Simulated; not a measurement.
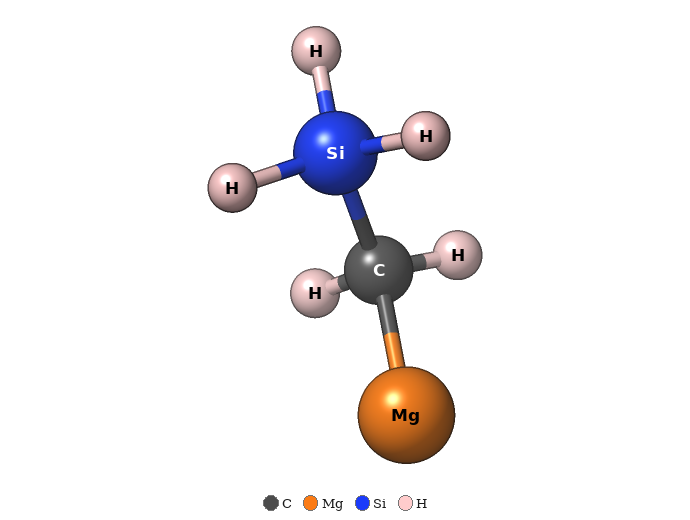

Charge +1, singlet. Computed geometry: PBE0-D4/def2-TZVP optimisation. No frequency run is at hand to confirm it as a minimum. Properties computed with RKS PBE0-D4/def2-TZVPP.

Computed properties:

The species is CH₅MgSi⁺.
- HOMO energy (Kohn–Sham orbital): −12.36 eV
- LUMO energy (Kohn–Sham orbital): −8.37 eV
- HOMO–LUMO gap: 3.99 eV
- dispersion correction: −12.3 kJ/mol

Run time: the PBE0-D4/def2-TZVPP run behind this (8 atoms in its input) took 2.5 s on 2 threads of Arm Neoverse V2. The host was shared, so the time is rough. The program was a development build.
